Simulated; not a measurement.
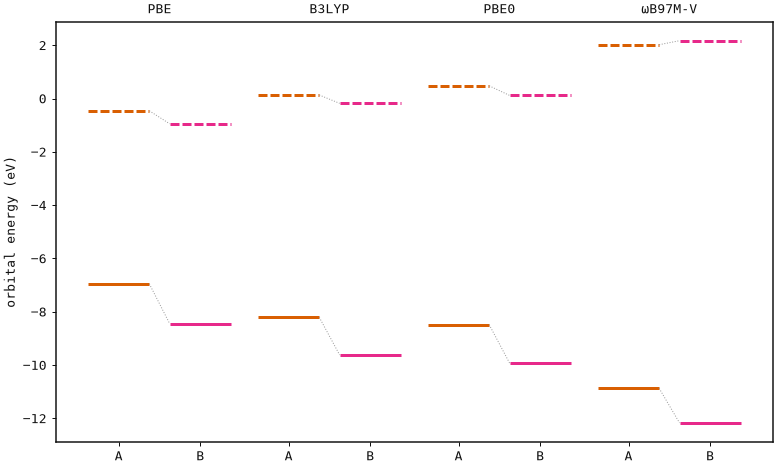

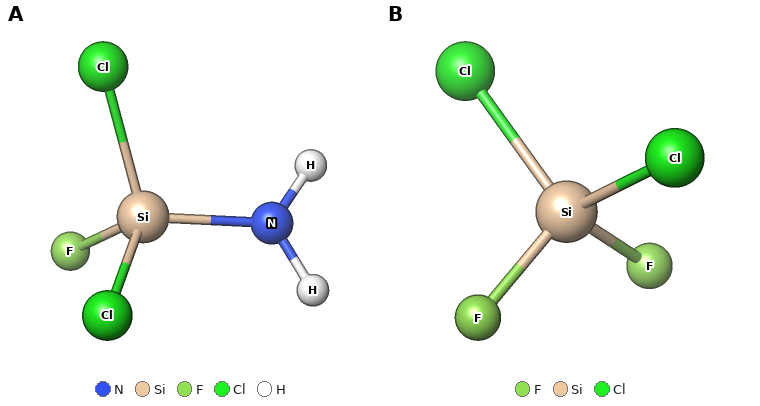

One change: A, SiNH₂Cl₂F (SMILES N[Si](F)(Cl)Cl), becomes B, SiCl₂F₂ (SMILES F[Si](F)(Cl)Cl). NH₂ on Si is replaced by F. HOMO (solid) and LUMO (dashed) computed in def2-TZVPP at PBE0-D4/def2-TZVP geometries, both minima by their frequencies, gas phase. Empty levels above zero depend strongly on the basis.

What does the change do to HOMO and LUMO?

PBE: the HOMO falls by 1.50 eV, the LUMO falls by 0.49 eV, and the separation goes from 6.49 to 7.50 eV. B3LYP: the HOMO falls by 1.42 eV, the LUMO falls by 0.31 eV, and the separation goes from 8.34 to 9.44 eV. PBE0: the HOMO falls by 1.44 eV, the LUMO falls by 0.36 eV, and the separation goes from 8.96 to 10.04 eV. ωB97M-V: the HOMO falls by 1.30 eV, the LUMO rises by 0.15 eV, and the separation goes from 12.89 to 14.34 eV.

Do the functionals agree on the effect?

Not on every direction; the HOMO shift lies between −1.50 and −1.30 eV and the LUMO shift between −0.49 and 0.15 eV, while the separations themselves differ by up to 6.8 eV between functionals.
